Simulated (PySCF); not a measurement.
**C$_{2}$H$_{5}$FO$_{2}$Si: density, localisation and related maps**

Input file:

```
{"job": {"kind": "nmr", "xc": "PBE0", "basis": "pcSseg-1"}, "charge": 0, "multiplicity": 1}
C     -1.992159     0.154361     0.134486
O     -0.602411     0.463242     0.148904
C      0.245239    -0.509142    -0.196000
O     -0.109075    -1.613906    -0.526138
Si     2.046045     0.144347    -0.105922
F      2.168939     0.913653     1.300321
H     -2.200584    -0.666289     0.823622
H     -2.299606    -0.143454    -0.870154
H     -2.511001     1.057596     0.444166
H      2.991457    -0.954474    -0.054801
H      2.268579     1.156736    -1.124447
```

Command:

```sh
OMP_NUM_THREADS=1 python probes_run.py task.json out
```

Geometry: GFN2-xTB.

Theory: PBE0/pcSseg-1, SCF density, gas phase, non-relativistic (PySCF).

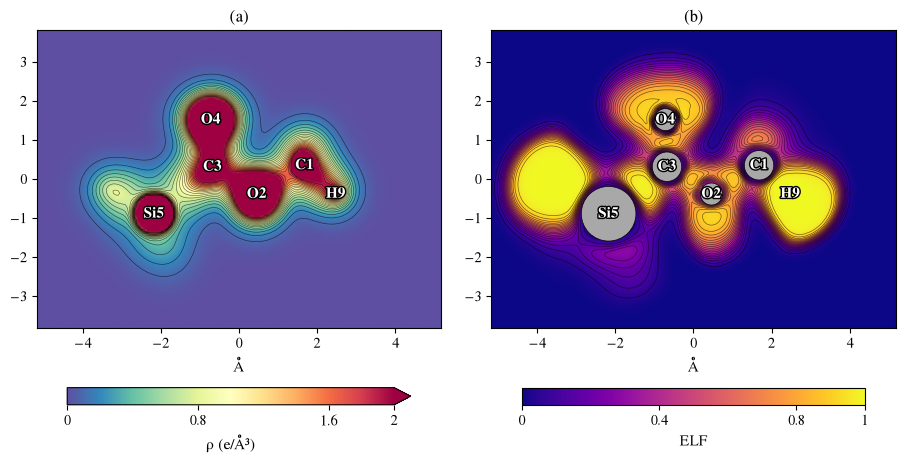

Figure 1. (a) total electron density; (b) electron localisation function on the plane of atoms O4, C3 and Si5. Grey discs cover the atomic cores in the ELF map.

Question: Interpret the plot.

Answer: The plane passes through C, O, Si and H nuclei.
C–O (1.21 Å): ρ is about 3.3 e/Å³ halfway; the ELF peaks at about 0.85 between the atoms (a multiple bond).
C–Si (1.92 Å): ρ is about 0.95 e/Å³ halfway; the ELF peaks at about 1 between the atoms, as expected for localised, covalent bonding.
C–H (1.09 Å): ρ is about 2.1 e/Å³ halfway; the ELF climbs to about 1 towards the hydrogen, as it does in any bond to H: an ordinary covalent bond to hydrogen.
C–O (1.34 Å): the density is about 2.5 e/Å³ at the midpoint; the ELF peaks at about 0.85 between the atoms; a shared but strongly polarised pair.
The ELF also peaks beside O2 and O4, away from the bonds: lone-pair regions.

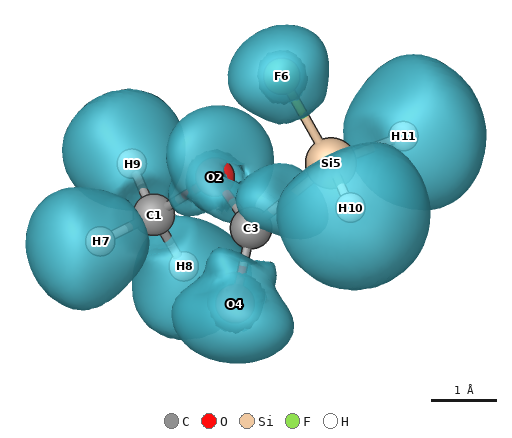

Figure 2. Isosurface of the electron localisation function at 0.75 (cyan), seen at an oblique angle. Only the valence region is drawn (cores and ρ < 0.01 e/Å³ removed).

Question: Where are the electrons localised?

Answer: The ELF exceeds this value in one region between bonded C–Si atoms (shared pairs), five regions around hydrogen nuclei, two regions on O in which the atom's valence shell and bonds are merged and one region wrapped around F (its lone pairs, merged into a ring or cap). Along the contacts the grid gives the following. Si–F (1.61 Å): the ELF peaks at about 0.85 in the valence shell of F, 0.6 Å from its nucleus, and is about 0.50 at the midpoint.

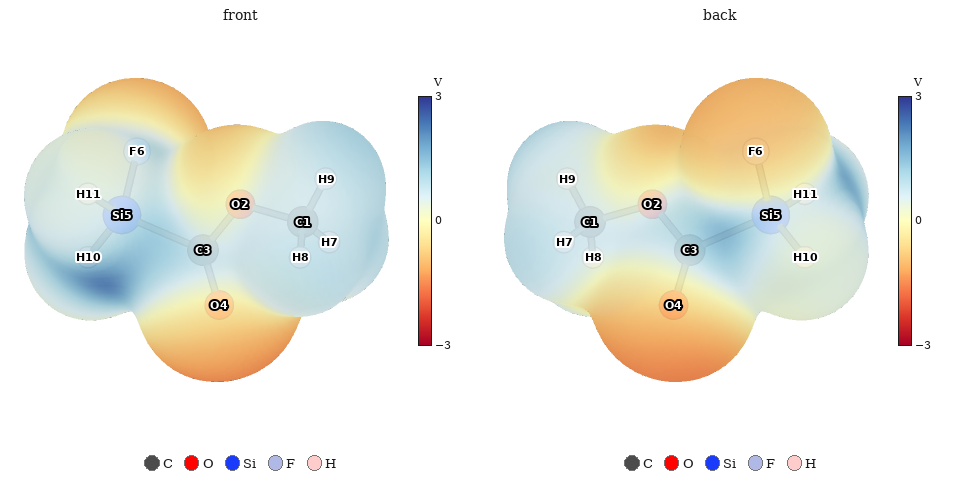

Figure 3. The molecular electrostatic potential painted on the density surface at 0.002 e/bohr³, seen from the front and from behind; red is negative and blue positive.

Question: Describe the electrostatic potential map.

Answer: The most negative region (about −1.5 V, or −35 kcal/mol for a unit charge) lies over O4, the most positive (about +2.2 V, or +51 kcal/mol for a unit charge) over Si5. O4 is a likely acceptor of a hydrogen bond.

Timing: the PBE0/pcSseg-1 NMR shielding run behind this (11 atoms in its input) needed 13 s on one thread of Arm Neoverse V2, with a peak memory of 0.63 GiB. The host was shared, so the time is rough.
